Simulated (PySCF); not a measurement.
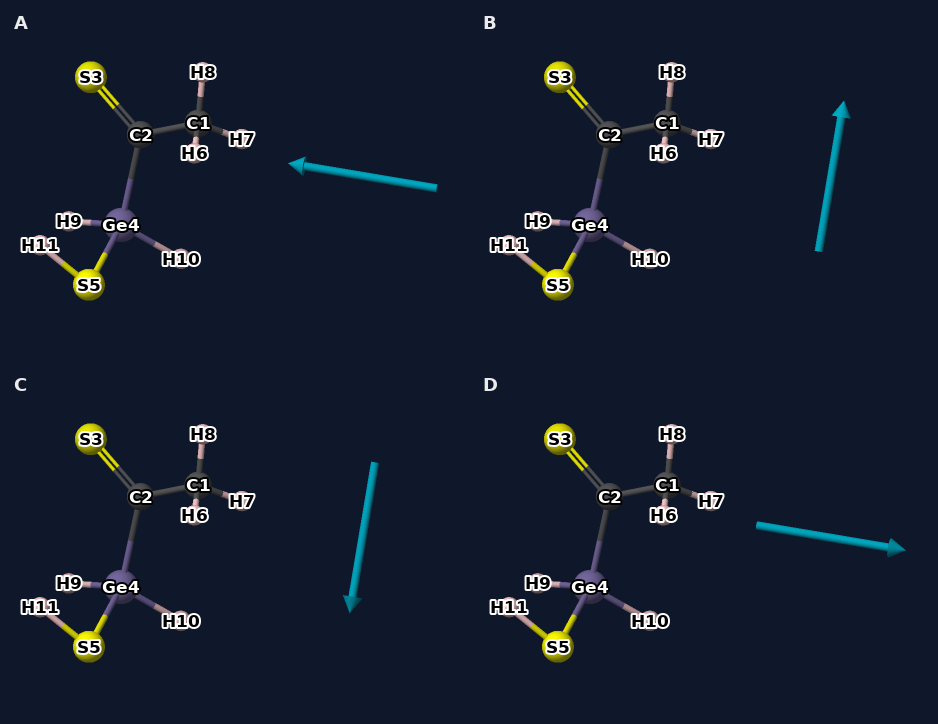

The same molecule four times, each with an arrow. The computed structure is the end point of a GFN2-xTB optimisation. No frequency run is at hand to confirm it as a minimum. Method: PBE0/def2-SVPD, gas phase (PySCF 2.14.0).

> Which arrow points along the dipole moment, from the negative to the positive end?

D. The dipole moment is 1.48 D; it points from the side of H9, H11 to the side of H7 (the outermost atoms at the two ends).

The geometry is semi-empirical. Around Ge such bond lengths and angles can be off by a tenth of an ångström or more and by several degrees, and values that hang on the shape move with them.

Timing: the TDDFT PBE0/def2-SVPD run behind this (11 atoms in its input) took 25 s of wall time on one thread of Intel Xeon Platinum 8488C, with a peak memory of 0.82 GiB. The host was shared with other jobs.
